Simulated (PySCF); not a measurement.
```yaml
atoms:
  - { symbol: C, position_ang: [-1.9808, -1.0185, -0.0107] }
  - { symbol: C, position_ang: [-1.2163, 0.1712, 0.5503] }
  - { symbol: Ge, position_ang: [0.4822, 0.5581, -0.4430] }
  - { symbol: C, position_ang: [1.7711, -0.9314, -0.3211] }
  - { symbol: N, position_ang: [1.3705, 2.0450, 0.1390] }
  - { symbol: H, position_ang: [-2.2205, -0.8574, -1.0597] }
  - { symbol: H, position_ang: [-1.3861, -1.9259, 0.0654] }
  - { symbol: H, position_ang: [-2.9115, -1.1728, 0.5340] }
  - { symbol: H, position_ang: [-1.8527, 1.0581, 0.5257] }
  - { symbol: H, position_ang: [-0.9734, -0.0119, 1.5994] }
  - { symbol: H, position_ang: [0.1586, 0.8857, -1.8861] }
  - { symbol: H, position_ang: [1.4225, -1.8004, -0.8709] }
  - { symbol: H, position_ang: [2.7303, -0.6298, -0.7302] }
  - { symbol: H, position_ang: [1.9195, -1.2245, 0.7153] }
  - { symbol: H, position_ang: [1.8359, 1.9570, 1.0317] }
  - { symbol: H, position_ang: [0.8432, 2.9064, 0.1494] }
```

Geometry: GFN2-xTB.

Computed with PySCF 2.14.0, B3LYP/def2-SVPD, SCF density, gas phase.

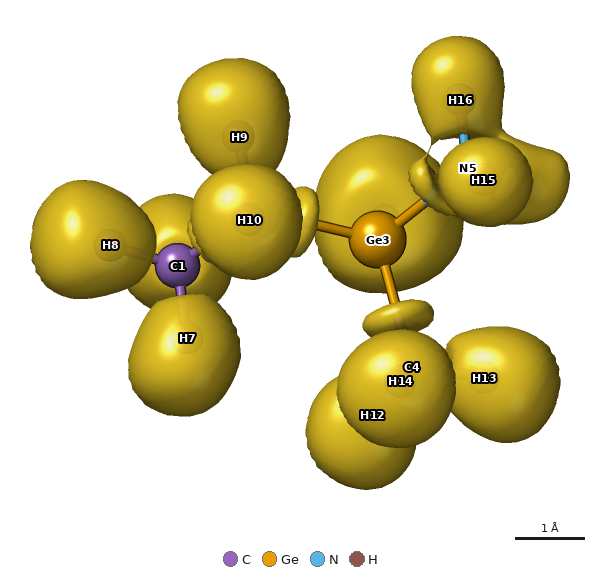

C$_{3}$H$_{11}$GeN. Isosurface of the ELF at 0.8 (yellow), seen across its widest extent. Only the valence region is drawn (cores and ρ < 0.01 e/Å³ removed).

Describe the localisation domains.

The ELF exceeds this value in one region between bonded C–C atoms (shared pairs), nine regions around hydrogen nuclei, two lobes of the valence shell of C pointing towards Ge (polar bonds) and one joined region spread over several atoms (H, N), in which their bonds and any lone pairs are merged.

Values along some short contacts:
C–C (1.52 Å): the ELF peaks at about 0.95 between the atoms; a covalent bond. Ge–N (1.83 Å): the ELF peaks at about 0.90 in the valence shell of N, 0.6 Å from its nucleus, and is about 0.50 at the midpoint.

The TDDFT B3LYP/def2-SVPD run behind this (16 atoms in its input) took 1.9 min of wall time on one thread of Intel Xeon at 2.5 GHz, with a peak memory of 0.84 GiB. The host was shared with other jobs.
